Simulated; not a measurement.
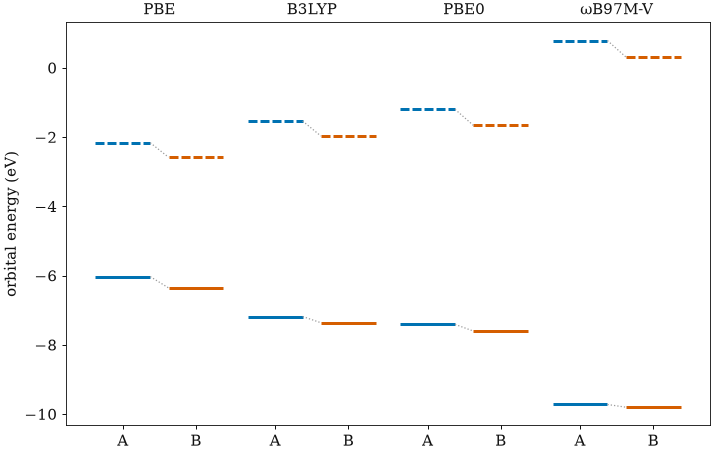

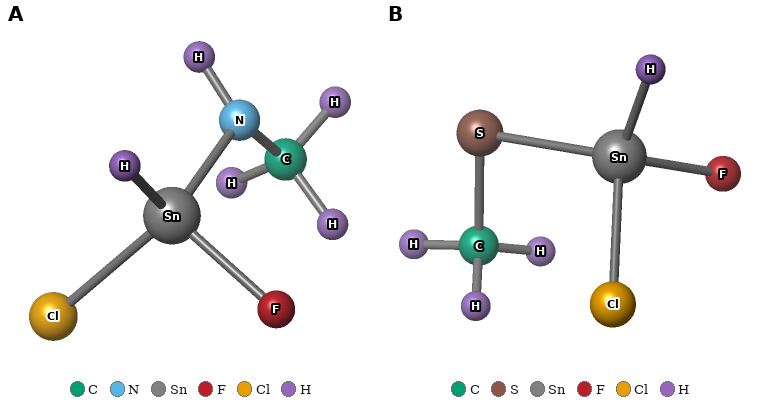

One change: A, CH₅ClFNSn (SMILES C[NH][Sn@H]([F])[Cl]), becomes B, CH₄ClFSSn (SMILES C[S][Sn@H]([F])[Cl]). CH₄N (bound through N) on Sn is replaced by CH₃S (bound through S). HOMO (solid) and LUMO (dashed) computed in def2-TZVPP at PBE0-D4/def2-TZVP geometries, both minima by their frequencies, gas phase. Empty levels above zero depend strongly on the basis.

Q: What does the change do to HOMO and LUMO?

A: PBE: the HOMO falls by 0.33 eV, the LUMO falls by 0.42 eV, and the separation goes from 3.87 to 3.77 eV. B3LYP: the HOMO falls by 0.18 eV, the LUMO falls by 0.43 eV, and the separation goes from 5.64 to 5.39 eV. PBE0: the HOMO falls by 0.19 eV, the LUMO falls by 0.46 eV, and the separation goes from 6.21 to 5.94 eV. ωB97M-V: the HOMO falls by 0.08 eV, the LUMO falls by 0.47 eV, and the separation goes from 10.51 to 10.12 eV.

Q: Do the functionals agree on the effect?

A: They agree on the direction for both levels; the HOMO shift lies between −0.33 and −0.08 eV and the LUMO shift between −0.47 and −0.42 eV, while the separations themselves differ by up to 6.6 eV between functionals.

Known limits of this run: core potentials past krypton; spin-orbit coupling is left out, and with Sn it can shift these values; one conformer of each flexible molecule.
